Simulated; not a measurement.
## Single-point calculation of Al3O

- system: Al3O (8 atoms in the cell)
- method: DFT, r2SCAN, plane waves, PAW

The structure was made by swapping elements on the sites of another compound; it need not be a known phase.

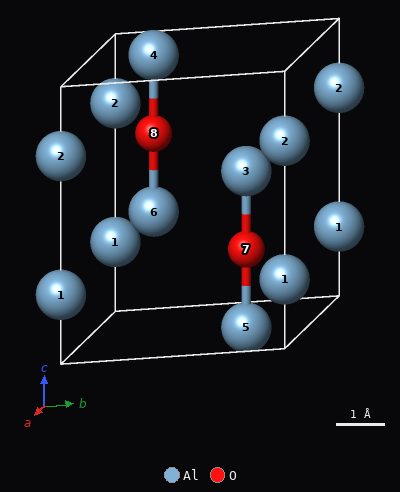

Figure 1. The input geometry (ball-and-stick view of the cell of the calculation, seen slightly off an axis; atoms are numbered from 1 in the order of the input).

**The input**
```yaml
crystal:
  lattice:
    - [4.9464710345, 0.0, 0.0]
    - [-2.4732355173, 4.283769575, 0.0]
    - [0.0, 0.0, 6.0489289505]
  atoms:
    - { symbol: al, position: [0.0, 0.0, 0.25] }
    - { symbol: Al, position: [0.0, 0.0, 0.75] }
    - { symbol: Al, position: [0.3333333333, 0.6666666667, 0.5320046379] }
    - { symbol: Al, position: [0.6666666667, 0.3333333333, 0.0320046379] }
    - { symbol: Al, position: [0.3333333333, 0.6666666667, 0.9679953621] }
    - { symbol: Al, position: [0.6666666667, 0.3333333333, 0.4679953621] }
    - { symbol: O, position: [0.3333333333, 0.6666666667, 0.25] }
    - { symbol: O, position: [0.6666666667, 0.3333333333, 0.75] }
basis:
  ecutwfc: 500
kpoints:
  mp_grid: { grid: [12, 12, 6] }
hamiltonian:
  xc: r2scan
scf:
  occupations: { method: gaussian, width: 0.1 }
  max_iter: 50
output:
  forces: true
  eigenvalues: true
  stress: true
```

Launch command:
```bash
dft run input.yaml --threads 1 --pin off --max-ram 2560MiB --backend cpu --events-out ev --progress --plain --runs-dir out
```

**Log**
```
Error: YAML parse error: error: line 7 column 17: `al` is not an element symbol (H … Og, case-exact)
 --> <input>:7:17
  |
5 |     - [0.0, 0.0, 6.0489289505]
6 |   atoms:
7 |     - { symbol: al, position: [0.0, 0.0, 0.25] }
  |                 ^ `al` is not an element symbol (H … Og, case-exact)
8 |     - { symbol: Al, position: [0.0, 0.0, 0.75] }
9 |     - { symbol: Al, position: [0.3333333333, 0.6666666667, 0.5320046379] }
  |
```

**What the run reported**

```csv
quantity,value
outcome,refused by the program
space group (tolerance 0.01 Å),P6₃/mmc (194)
hardware,"1 thread of Intel Xeon (Granite Rapids), 96 GiB of memory available, shared host"
```

**Diagnosis**

A setting was made wrong on purpose: an unknown element (`crystal.atoms[0].symbol`). The program refused the input: “YAML parse error: error: line 7 column 17: `al` is not an element symbol (H … Og, case-exact) --> <input>:7:17 | 5 | - [0.0, 0.0, 6.0489289505] 6 | atoms: 7 | - { symbol: al, position: [0.0, 0.0, 0.25] } | ^ `al` is not an element symbol (H … Og, case-exact) 8 | - { symbol: Al, position: [0.0, 0.0, 0.75] } 9 | - { …”

The run behind this (8 atoms in its input) lasted 0.02 s of wall time on one thread of Intel Xeon 6975P-C (Granite Rapids). The machine was shared, and the program was a development build.
